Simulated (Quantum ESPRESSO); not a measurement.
# SiC (F-43m): phonons against volume, part 5 of 8

Which modes of SiC drive its thermal expansion?

Quantum ESPRESSO 7.5; DFT PBE, scalar-relativistic, plane waves, GBRV ultrasoft pseudopotentials.

So far. Step 4 (Self-consistent run): On a basis chosen for the relaxed cell the pressure is 0.005 GPa, small enough for phonons. Step 5 (Zone-centre response): The Born charges sum to zero within 0.0021 e; the rest is removed before use. Acoustic frequencies in this log differ from zero by the error of the sum rule, which ph.x does not impose.

### Step 6. A displaced supercell

System of this step: SiC. The cell holds 54 atoms: 27 Si and 27 C. Cell: a = 9.287 Å, b = 9.287 Å, c = 9.287 Å, α = 60.0°, β = 60.0°, γ = 60.0°. It derives from SiC, repeated 3×3×3.

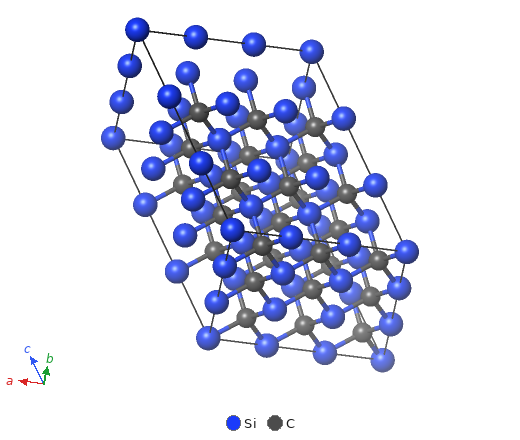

The cell of this step (silicon blue, carbon dark grey). Bonds to atoms that aren't drawn are left out. Some periodic images of atoms are drawn too.

disp-00001.in

```
&control
   calculation = 'scf'
   prefix = 'x'
   outdir = './tmp'
   pseudo_dir = './pseudo'
   tprnfor = .true.
   disk_io = 'none'
/
&system
   ibrav = 0
   nat = 54
   ntyp = 2
   ecutwfc = 45.0
   ecutrho = 270.0
   occupations = 'fixed'
   nbnd = 110
/
&electrons
   conv_thr = 1.0d-11
   mixing_beta = 0.7
   electron_maxstep = 100
/
ATOMIC_SPECIES
 Si     28.0850  Si.upf
 C      12.0110  C.upf
CELL_PARAMETERS angstrom
     0.000000000    6.567117171    6.567117171
     6.567117171    0.000000000    6.567117171
     6.567117171    6.567117171    0.000000000
ATOMIC_POSITIONS crystal
 Si     0.002153477   0.000000000   0.000000000
 Si     0.333333333   0.000000000   0.000000000
 Si     0.666666667   0.000000000   0.000000000
 Si     0.000000000   0.333333333   0.000000000
 Si     0.333333333   0.333333333   0.000000000
 Si     0.666666667   0.333333333   0.000000000
 Si     0.000000000   0.666666667   0.000000000
 Si     0.333333333   0.666666667   0.000000000
 Si     0.666666667   0.666666667   0.000000000
 Si     0.000000000   0.000000000   0.333333333
 Si     0.333333333   0.000000000   0.333333333
 Si     0.666666667   0.000000000   0.333333333
 Si     0.000000000   0.333333333   0.333333333
 Si     0.333333333   0.333333333   0.333333333
 Si     0.666666667   0.333333333   0.333333333
 Si     0.000000000   0.666666667   0.333333333
 Si     0.333333333   0.666666667   0.333333333
 Si     0.666666667   0.666666667   0.333333333
 Si     0.000000000   0.000000000   0.666666667
 Si     0.333333333   0.000000000   0.666666667
 Si     0.666666667   0.000000000   0.666666667
 Si     0.000000000   0.333333333   0.666666667
 Si     0.333333333   0.333333333   0.666666667
 Si     0.666666667   0.333333333   0.666666667
 Si     0.000000000   0.666666667   0.666666667
 Si     0.333333333   0.666666667   0.666666667
 Si     0.666666667   0.666666667   0.666666667
 C      0.083333333   0.083333333   0.083333333
 C      0.416666667   0.083333333   0.083333333
 C      0.750000000   0.083333333   0.083333333
 C      0.083333333   0.416666667   0.083333333
 C      0.416666667   0.416666667   0.083333333
 C      0.750000000   0.416666667   0.083333333
 C      0.083333333   0.750000000   0.083333333
 C      0.416666667   0.750000000   0.083333333
 C      0.750000000   0.750000000   0.083333333
 C      0.083333333   0.083333333   0.416666667
 C      0.416666667   0.083333333   0.416666667
 C      0.750000000   0.083333333   0.416666667
 C      0.083333333   0.416666667   0.416666667
 C      0.416666667   0.416666667   0.416666667
 C      0.750000000   0.416666667   0.416666667
 C      0.083333333   0.750000000   0.416666667
 C      0.416666667   0.750000000   0.416666667
 C      0.750000000   0.750000000   0.416666667
 C      0.083333333   0.083333333   0.750000000
 C      0.416666667   0.083333333   0.750000000
 C      0.750000000   0.083333333   0.750000000
 C      0.083333333   0.416666667   0.750000000
 C      0.416666667   0.416666667   0.750000000
 C      0.750000000   0.416666667   0.750000000
 C      0.083333333   0.750000000   0.750000000
 C      0.416666667   0.750000000   0.750000000
 C      0.750000000   0.750000000   0.750000000
K_POINTS automatic
 3 3 3 0 0 0
```

Started as:

```
OMP_NUM_THREADS=1 mpirun -n 2 pw.x -nk 2 -in disp-00001.in > disp-00001.out
```

Output:

```text
[banner, memory and clock lines left out]
Program PWSCF v.7.5

     Message from routine setup:
     using ibrav=0 with symmetry is DISCOURAGED, use correct ibrav instead

     G-vector sticks info

     bravais-lattice index     =            0
     lattice parameter (alat)  =      17.5505  a.u.
     unit-cell volume          =    3822.5299 (a.u.)^3
     number of atoms/cell      =           54
     number of atomic types    =            2
     number of electrons       =       216.00
     number of Kohn-Sham states=          110
     kinetic-energy cutoff     =      45.0000  Ry
     charge density cutoff     =     270.0000  Ry
     scf convergence threshold =      1.0E-11
     mixing beta               =       0.7000
     number of iterations used =            8  plain     mixing
     Exchange-correlation= SLA  PW   PBE  PBE
                           (   1   4   3   4   0   0   0)

     celldm(1)=  17.550465  celldm(2)=   0.000000  celldm(3)=   0.000000
     celldm(4)=   0.000000  celldm(5)=   0.000000  celldm(6)=   0.000000

     crystal axes: (cart. coord. in units of alat)
               a(1) = (   0.000000   0.707107   0.707107 )
               a(2) = (   0.707107   0.000000   0.707107 )
               a(3) = (   0.707107   0.707107   0.000000 )

     reciprocal axes: (cart. coord. in units 2 pi/alat)
               b(1) = ( -0.707107  0.707107  0.707107 )
               b(2) = (  0.707107 -0.707107  0.707107 )
               b(3) = (  0.707107  0.707107 -0.707107 )

     PseudoPot. # 1 for Si read from file:
     ./pseudo/Si.upf
     Pseudo is Ultrasoft + core correction, Zval =  4.0
     Using radial grid of  899 points,  6 beta functions with:
                l(1) =   0
                l(2) =   0
                l(3) =   1
                l(4) =   1
                l(5) =   2
                l(6) =   2
     Q(r) pseudized with  8 coefficients,  rinner =    0.900   0.900   0.900
                                                       0.900   0.900

     PseudoPot. # 2 for C  read from file:
     ./pseudo/C.upf
     Pseudo is Ultrasoft + core correction, Zval =  4.0
     Using radial grid of  721 points,  4 beta functions with:
                l(1) =   0
                l(2) =   0
                l(3) =   1
                l(4) =   1
     Q(r) pseudized with  8 coefficients,  rinner =    1.100   1.100   1.100

     atomic species   valence    mass     pseudopotential
     Si                4.00    28.08500     Si( 1.00)
     C                 4.00    12.01100     C ( 1.00)

      2 Sym. Ops. (no inversion) found

   Cartesian axes

     site n.     atom                  positions (alat units)
         1        Si     tau(   1) = (   0.0000000   0.0015227   0.0015227  )
         2        Si     tau(   2) = (   0.0000000   0.2357023   0.2357023  )
         3        Si     tau(   3) = (   0.0000000   0.4714045   0.4714045  )
         4        Si     tau(   4) = (   0.2357023   0.0000000   0.2357023  )
         5        Si     tau(   5) = (   0.2357023   0.2357023   0.4714045  )
         6        Si     tau(   6) = (   0.2357023   0.4714045   0.7071068  )
         7        Si     tau(   7) = (   0.4714045   0.0000000   0.4714045  )
         8        Si     tau(   8) = (   0.4714045   0.2357023   0.7071068  )
         9        Si     tau(   9) = (   0.4714045   0.4714045   0.9428090  )
        10        Si     tau(  10) = (   0.2357023   0.2357023   0.0000000  )
        11        Si     tau(  11) = (   0.2357023   0.4714045   0.2357023  )
        12        Si     tau(  12) = (   0.2357023   0.7071068   0.4714045  )
        13        Si     tau(  13) = (   0.4714045   0.2357023   0.2357023  )
        14        Si     tau(  14) = (   0.4714045   0.4714045   0.4714045  )
        15        Si     tau(  15) = (   0.4714045   0.7071068   0.7071068  )
        16        Si     tau(  16) = (   0.7071068   0.2357023   0.4714045  )
[...]
20        Si     tau(  20) = (   0.4714045   0.7071068   0.2357023  )
        21        Si     tau(  21) = (   0.4714045   0.9428090   0.4714045  )
        22        Si     tau(  22) = (   0.7071068   0.4714045   0.2357023  )
        23        Si     tau(  23) = (   0.7071068   0.7071068   0.4714045  )
        24        Si     tau(  24) = (   0.7071068   0.9428090   0.7071068  )
        25        Si     tau(  25) = (   0.9428090   0.4714045   0.4714045  )
        26        Si     tau(  26) = (   0.9428090   0.7071068   0.7071068  )
        27        Si     tau(  27) = (   0.9428090   0.9428090   0.9428090  )
        28        C      tau(  28) = (   0.1178511   0.1178511   0.1178511  )
        29        C      tau(  29) = (   0.1178511   0.3535534   0.3535534  )
        30        C      tau(  30) = (   0.1178511   0.5892557   0.5892557  )
        31        C      tau(  31) = (   0.3535534   0.1178511   0.3535534  )
        32        C      tau(  32) = (   0.3535534   0.3535534   0.5892557  )
        33        C      tau(  33) = (   0.3535534   0.5892557   0.8249579  )
        34        C      tau(  34) = (   0.5892557   0.1178511   0.5892557  )
        35        C      tau(  35) = (   0.5892557   0.3535534   0.8249579  )
        36        C      tau(  36) = (   0.5892557   0.5892557   1.0606602  )
        37        C      tau(  37) = (   0.3535534   0.3535534   0.1178511  )
        38        C      tau(  38) = (   0.3535534   0.5892557   0.3535534  )
        39        C      tau(  39) = (   0.3535534   0.8249579   0.5892557  )
        40        C      tau(  40) = (   0.5892557   0.3535534   0.3535534  )
        41        C      tau(  41) = (   0.5892557   0.5892557   0.5892557  )
        42        C      tau(  42) = (   0.5892557   0.8249579   0.8249579  )
        43        C      tau(  43) = (   0.8249579   0.3535534   0.5892557  )
[...]
47        C      tau(  47) = (   0.5892557   0.8249579   0.3535534  )
        48        C      tau(  48) = (   0.5892557   1.0606602   0.5892557  )
        49        C      tau(  49) = (   0.8249579   0.5892557   0.3535534  )
        50        C      tau(  50) = (   0.8249579   0.8249579   0.5892557  )
        51        C      tau(  51) = (   0.8249579   1.0606602   0.8249579  )
        52        C      tau(  52) = (   1.0606602   0.5892557   0.5892557  )
        53        C      tau(  53) = (   1.0606602   0.8249579   0.8249579  )
        54        C      tau(  54) = (   1.0606602   1.0606602   1.0606602  )

     number of k points=    10
                       cart. coord. in units 2pi/alat
        k(    1) = (   0.0000000   0.0000000   0.0000000), wk =   0.0740741
[...]
iteration #  7     ecut=    45.00 Ry     beta= 0.70
     Davidson diagonalization with overlap
     ethr =  1.03E-07,  avg # of iterations =  5.9

     total energy              =    -570.17050630 Ry
     estimated scf accuracy    <       0.00009242 Ry

     iteration #  8     ecut=    45.00 Ry     beta= 0.70
     Davidson diagonalization with overlap
     ethr =  4.28E-08,  avg # of iterations =  2.0

     total energy              =    -570.17050472 Ry
     estimated scf accuracy    <       0.00001880 Ry

     iteration #  9     ecut=    45.00 Ry     beta= 0.70
     Davidson diagonalization with overlap
     ethr =  8.70E-09,  avg # of iterations =  2.3

     total energy              =    -570.17051336 Ry
     estimated scf accuracy    <       0.00000277 Ry

     iteration # 10     ecut=    45.00 Ry     beta= 0.70
     Davidson diagonalization with overlap
     ethr =  1.28E-09,  avg # of iterations =  3.0

     total energy              =    -570.17051235 Ry
     estimated scf accuracy    <       0.00000284 Ry

     iteration # 11     ecut=    45.00 Ry     beta= 0.70
     Davidson diagonalization with overlap
     ethr =  1.28E-09,  avg # of iterations =  2.0

     total energy              =    -570.17051275 Ry
     estimated scf accuracy    <       0.00000009 Ry

     iteration # 12     ecut=    45.00 Ry     beta= 0.70
     Davidson diagonalization with overlap
     ethr =  4.06E-11,  avg # of iterations =  4.0

     total energy              =    -570.17051280 Ry
     estimated scf accuracy    <          7.4E-10 Ry

     iteration # 13     ecut=    45.00 Ry     beta= 0.70
     Davidson diagonalization with overlap
     ethr =  3.44E-13,  avg # of iterations =  7.2

     total energy              =    -570.17051280 Ry
     estimated scf accuracy    <          1.9E-10 Ry

     iteration # 14     ecut=    45.00 Ry     beta= 0.70
     Davidson diagonalization with overlap
     ethr =  1.00E-13,  avg # of iterations =  2.1

     total energy              =    -570.17051280 Ry
     estimated scf accuracy    <          6.5E-11 Ry

     iteration # 15     ecut=    45.00 Ry     beta= 0.70
     Davidson diagonalization with overlap
     ethr =  1.00E-13,  avg # of iterations =  2.0

     End of self-consistent calculation

          k = 0.0000 0.0000 0.0000 ( 19579 PWs)   bands (ev):

    -6.0015  -3.9771  -3.9632  -3.9601  -3.9601  -3.9601  -3.9600  -3.9570
    -3.9442  -3.2694  -3.2591  -3.2583  -3.2582  -3.2574  -3.2470  -1.4559
    -1.4328  -1.4309  -1.4302  -1.4298  -1.4291  -1.4291  -1.4285  -1.4280
    -1.4274  -1.4255  -1.4023   2.2679   2.2756   2.2764   2.2800   2.2810
     2.2824   2.2824   2.2839   2.2848   2.2883   2.2891   2.2965   3.1483
     3.1508   3.1571   3.1573   3.1573   3.1573   3.1635   3.1660   3.7048
     3.7093   3.7161   3.7180   3.7182   3.7191   3.7191   3.7201   3.7202
     3.7222   3.7291   3.7334   4.2371   4.2436   4.2436   4.2438   4.2438
     4.2505   6.6876   6.6940   6.6940   6.6981   6.6993   6.6995   6.6995
     6.6996   6.7009   6.7047   6.7048   6.7106   7.1173   7.1228   7.1235
     7.1263   7.1283   7.1285   7.1285   7.1287   7.1308   7.1336   7.1344
     7.1401   8.4212   8.4349   8.4361   8.4383   8.4426   8.4430   8.4430
     8.4434   8.4437   8.4441   8.4441   8.4445   8.4489   8.4510   8.4523
     8.4667   9.2825   9.2859   9.2896  11.9107  11.9258

          k = 0.2357 0.2357-0.2357 ( 19497 PWs)   bands (ev):

    -5.7632  -5.0620  -4.1674  -4.1612  -4.1557  -3.9276  -3.9218  -3.9159
    -3.3500  -3.3440  -3.3383  -2.7477  -2.4102  -2.4040  -2.3983  -2.2656
    -2.2596  -2.2535  -1.4277  -1.4174  -1.4170  -1.4169  -1.4165  -1.4076
[...]
8.7691   8.7747   9.1210   9.1267  11.8028  11.8098

          k = 0.4714 0.0000-0.0000 ( 19454 PWs)   bands (ev):

[...]
8.8475   8.8509   8.8510   8.8540  10.8100  13.1120

          k =-0.0000-0.4714 0.4714 ( 19479 PWs)   bands (ev):

[...]
8.4169   8.5114   8.5116   9.1729  11.2820  12.1666

          k =-0.2357 0.2357 0.2357 ( 19497 PWs)   bands (ev):

[...]
8.7689   8.7721   9.1208   9.1239  11.8071  11.8114

          k = 0.2357 0.2357 0.2357 ( 19497 PWs)   bands (ev):

[...]
8.7714   8.7748   9.1237   9.1272  11.8039  11.8107

          k =-0.0000 0.4714 0.0000 ( 19454 PWs)   bands (ev):

[...]
8.8437   8.8488   8.8528   8.8588  10.8100  13.0873

          k =-0.0000-0.4714-0.4714 ( 19479 PWs)   bands (ev):

[...]
8.4170   8.5082   8.5148   9.1729  11.2820  12.1667

          k =-0.4714-0.0000-0.4714 ( 19479 PWs)   bands (ev):

[...]
8.4194   8.5075   8.5129   9.1755  11.2824  12.1649

          k = 0.4714 0.0000-0.4714 ( 19479 PWs)   bands (ev):

[...]
2.5230   2.5307   2.8724   2.8774   3.4763   3.4807   3.4846   3.4868
     3.9752   4.2503   4.2543   4.9573   4.9629   4.9652   4.9700   5.2152
     5.2209   5.2797   5.3840   5.3875   5.4064   5.4108   5.5877   5.6164
     5.6193   5.9895   5.9929   5.9941   5.9993   6.1131   6.1170   6.1695
     6.1739   6.1762   6.1866   6.2438   6.2948   6.2961   6.2981   6.3014
     6.4881   6.4933   6.8939   6.8970   7.0165   7.1002   7.1103   7.2004
     7.2027   7.3557   7.3590   7.3601   7.3690   7.7952   7.7964   7.7999
     7.8042   8.0022   8.0125   8.0853   8.2328   8.2431   8.3079   8.3170
     8.4150   8.5098   8.5157   9.1704  11.2817  12.1641

     highest occupied, lowest unoccupied level (ev):     9.2896   10.8100

!    total energy              =    -570.17051280 Ry
     estimated scf accuracy    <          6.4E-12 Ry

     The total energy is the sum of the following terms:
     one-electron contribution =     147.76280576 Ry
     hartree contribution      =      63.31315599 Ry
     xc contribution           =    -218.69659192 Ry
     ewald contribution        =    -562.54988263 Ry

     convergence has been achieved in  15 iterations

     Forces acting on atoms (cartesian axes, Ry/au):

     atom    1 type  1   force =    -0.00045265   -0.01362517   -0.01362517
     atom    2 type  1   force =    -0.00028225    0.00145714    0.00145714
     atom    3 type  1   force =     0.00028835    0.00142776    0.00142776
     atom    4 type  1   force =     0.00095570   -0.00096728    0.00076938
     atom    5 type  1   force =     0.00000206    0.00029086    0.00029218
     atom    6 type  1   force =    -0.00095941    0.00077042   -0.00097114
     atom    7 type  1   force =     0.00066969   -0.00067782    0.00048925
     atom    8 type  1   force =    -0.00067491    0.00048000   -0.00069035
     atom    9 type  1   force =    -0.00000138    0.00029005    0.00029305
     atom   10 type  1   force =     0.00095570    0.00076938   -0.00096728
     atom   11 type  1   force =     0.00000206    0.00029218    0.00029086
     atom   12 type  1   force =    -0.00095941   -0.00097114    0.00077042
     atom   13 type  1   force =     0.00029175    0.00000114    0.00000114
     atom   14 type  1   force =    -0.00029183   -0.00000167   -0.00000167
     atom   15 type  1   force =     0.00000092    0.00000534    0.00000534
     atom   16 type  1   force =    -0.00000504   -0.00019253   -0.00018270
[...]
atom   47 type  2   force =     0.00021695   -0.00005330   -0.00027130
     atom   48 type  2   force =    -0.00021465   -0.00027022   -0.00005403
     atom   49 type  2   force =    -0.00006130    0.00022492   -0.00013985
     atom   50 type  2   force =    -0.00000105   -0.00007721   -0.00007799
     atom   51 type  2   force =     0.00006200   -0.00013901    0.00022259
     atom   52 type  2   force =    -0.00013214    0.00000643    0.00000643
     atom   53 type  2   force =     0.00013051    0.00000952    0.00000952
     atom   54 type  2   force =     0.00000067   -0.00003259   -0.00003259

     Total force =     0.022014     Total SCF correction =     0.000004
     Message from routine punch:
     Nothing written, as per user request (disk_io='none')
```

Wall time 18 min (2 MPI ranks of Arm Neoverse V1, shared host); 37 min of CPU time.

This step gave:

```yaml
gap_on_the_k_mesh: 1.520 eV
```

Force (size) by element, in eV/Å:

| element | atoms | mean | spread (r.m.s.) | least | largest |
| --- | --- | --- | --- | --- | --- |
| Si | 27 | 0.036 | 0.091 | 0.000 | 0.496 |
| C | 27 | 0.021 | 0.042 | 0.001 | 0.168 |

The atoms with the largest values:

| atom | x, y, z (Å) | force (eV/Å) |
| --- | --- | --- |
| Si1 | 0.00, 0.01, 0.01 | -0.012, -0.350, -0.350 |
| C28 | 1.09, 1.09, 1.09 | 0.070, 0.108, 0.108 |
| C30 | 1.09, 5.47, 5.47 | -0.059, 0.099, 0.099 |
| C34 | 5.47, 1.09, 5.47 | 0.001, 0.039, 0.040 |
| C46 | 5.47, 5.47, 1.09 | 0.001, 0.040, 0.039 |
| Si2 | 0.00, 2.19, 2.19 | -0.007, 0.037, 0.037 |
| Si3 | 0.00, 4.38, 4.38 | 0.007, 0.037, 0.037 |
| Si6 | 2.19, 4.38, 6.57 | -0.025, 0.020, -0.025 |

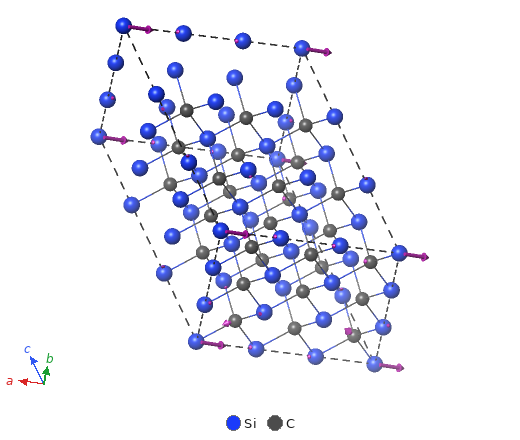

Force as arrows, the longest 0.496 eV/Å. Bonds to atoms that aren't drawn are left out. Some periodic images of atoms are drawn too.

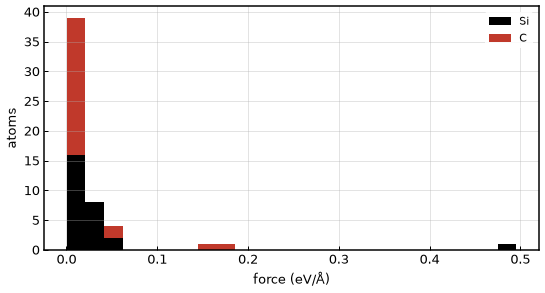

Force as a stacked histogram.

At this level the gap is 1.52 eV on the k-mesh of the self-consistent run, which can miss the band edges.

### Step 7. A displaced supercell

One atom (for the harmonic constants) or a pair of atoms (for the cubic ones) is moved by a few hundredths of an ångström; the forces on all atoms give a column of force constants. The threshold is tight because the forces are small.

disp-00002.in, as its differences from disp-00001.in of step 6:

```diff
@@ -30,3 +30,3 @@
 ATOMIC_POSITIONS crystal
- Si     0.002153477   0.000000000   0.000000000
+ Si     0.000000000   0.000000000   0.000000000
  Si     0.333333333   0.000000000   0.000000000
@@ -57,3 +57,3 @@
  Si     0.666666667   0.666666667   0.666666667
- C      0.083333333   0.083333333   0.083333333
+ C      0.085486810   0.083333333   0.083333333
  C      0.416666667   0.083333333   0.083333333
```

Started as:

```
OMP_NUM_THREADS=1 mpirun -n 2 pw.x -nk 2 -in disp-00002.in > disp-00002.out
```

Output:

```text
[banner, memory and clock lines left out]
Program PWSCF v.7.5

     Message from routine setup:
     using ibrav=0 with symmetry is DISCOURAGED, use correct ibrav instead

     G-vector sticks info

     bravais-lattice index     =            0
     lattice parameter (alat)  =      17.5505  a.u.
     unit-cell volume          =    3822.5299 (a.u.)^3
     number of atoms/cell      =           54
     number of atomic types    =            2
     number of electrons       =       216.00
[...]
atom    1 type  1   force =     0.00228868    0.00386139    0.00386139
     atom    2 type  1   force =    -0.00273404    0.00420894    0.00420894
     atom    3 type  1   force =     0.00000235   -0.00036440   -0.00036440
[...]
atom   53 type  2   force =    -0.00000017   -0.00002156   -0.00002156
     atom   54 type  2   force =    -0.00002550    0.00001199    0.00001199

     Total force =     0.020806     Total SCF correction =     0.000005
     Message from routine punch:
     Nothing written, as per user request (disk_io='none')
[key lines of the parts left out:]
!    total energy              =    -570.17053160 Ry
convergence has been achieved in  16 iterations
```

Run time: 19 min. Hardware: 2 MPI ranks; 38 min of CPU time.

(Continued in part 6 of 8.)

[Logs are printed without paths, hosts, clocks, repeated set-up lines and the standing remarks that a program may print on its own settings, such as how far it seeks lower states.]

[Hosts, paths, dates, database ids (printed as entryN), source tags and the programs' standing remarks are cut or masked in the printed files.]

[A step with changed settings may run another functional than the one named; its input shows which.]

[Of the runs on displaced cells, only some may be shown.]
